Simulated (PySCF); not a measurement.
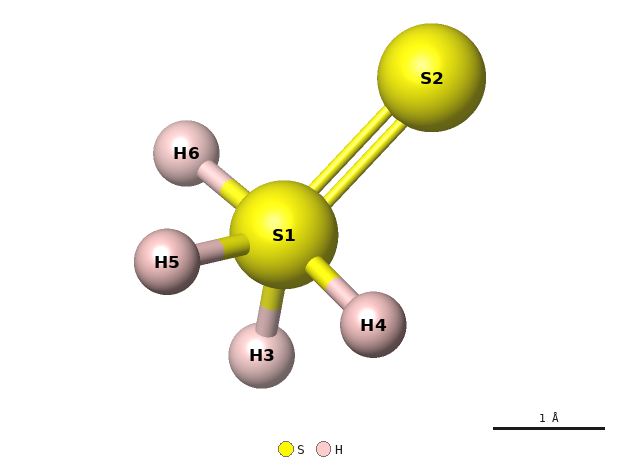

The view is orthographic, and the bar gives the scale. The geometry was computed by an optimisation with PBE0/def2-TZVP.

Give an XYZ file in the frame of the picture: x to the right, y up, z towards the viewer, origin at the mean of the atomic positions.

```xyz
6
H4S2
S    0.00   0.00   0.00
S    1.34   1.42  -0.04
H   -0.20  -1.09  -0.82
H    0.81  -0.82   0.83
H   -1.06  -0.25   0.85
H   -0.88   0.74  -0.83
```

The run behind this (6 atoms in its input) took 23 s on 4 threads (processor not recorded).
